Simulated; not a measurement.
**C2H8GeO (GeH2Me(OMe)): density, localisation and related maps**

```xyz
12

Ge    0.4236    0.5710    0.2845
H     0.4259    0.5752    1.8457
H     1.8941    0.5244   -0.2376
C    -0.5970    2.0522   -0.4699
H    -0.1573    3.0209   -0.1617
H    -1.6445    2.0041   -0.1155
H    -0.5898    1.9897   -1.5749
O    -0.4341   -0.9161   -0.2837
C     0.0707   -2.1752    0.1018
H     1.1125   -2.3583   -0.2606
H    -0.5773   -2.9635   -0.3380
H     0.0732   -2.3244    1.2099
```

Geometry: PBE-D4/def2-SVP.

Theory: RKS PBE0-D4/def2-TZVP.

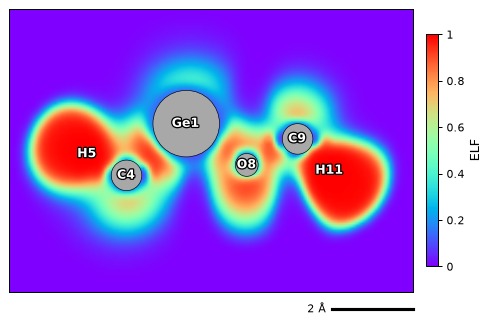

Figure 1. ELF on the plane of atoms O8, C9 and H11. Grey discs cover the atomic cores.

What do the fields say about this system?

The section cuts through Ge, C, H and O sites. C–O (1.41 Å): the ELF peaks at about 0.90 between the atoms, as expected for a shared but strongly polarised pair. Ge–O (1.81 Å): the ELF peaks at about 0.85 in the valence shell of O, 0.6 Å from its nucleus, and is about 0.35 at the midpoint. C–Ge (1.95 Å): the ELF peaks at about 0.90 between the atoms: localised, covalent bonding. C–H (1.11 Å): the ELF climbs to about 1 towards the hydrogen, as it does in any bond to H; a covalent bond by its length. The ELF also peaks beside O8, away from the bonds: lone-pair regions.

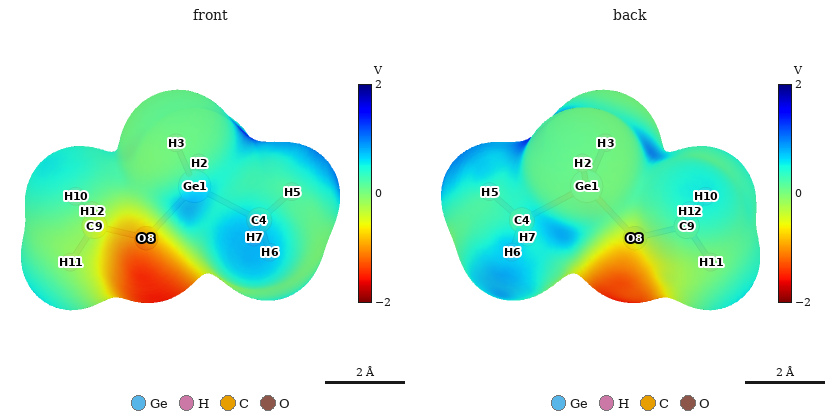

Figure 2. The electrostatic potential painted on the density surface at 0.002 e/bohr³, seen from the front and from behind; the colour scale runs from red (negative) to blue (positive).

Describe the electrostatic potential map.

The most negative region (about −1.5 V, or −35 kcal/mol for a unit charge) lies over O8, the most positive (about +1.4 V, or +32 kcal/mol for a unit charge) over Ge1. O8 is a likely acceptor of a hydrogen bond.

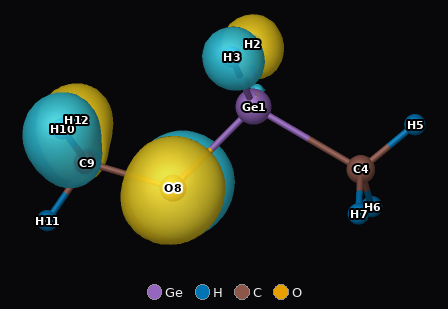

Figure 3. The HOMO at ±0.15 Å⁻³ᐟ² (yellow and cyan are the two phases), seen at a tilt.

Describe this orbital and give its energy.

By Hirshfeld shares it lies mainly on O8 (about 60 %), C9 (about 10 %), Ge1 (about 10 %), H10 (about 5 %) and H12 (about 5 %). Its energy is −7.57 eV.

Cost: the PBE0-D4/def2-TZVP single point behind this (12 atoms in its input) needed 3 s (wall time) on 4 threads of Arm Neoverse V1. Launch command: `dft run in.yaml --threads 4 --pin off --events-out ev --progress --plain --max-ram 3916MiB`. The host was shared, and the program was a development build.
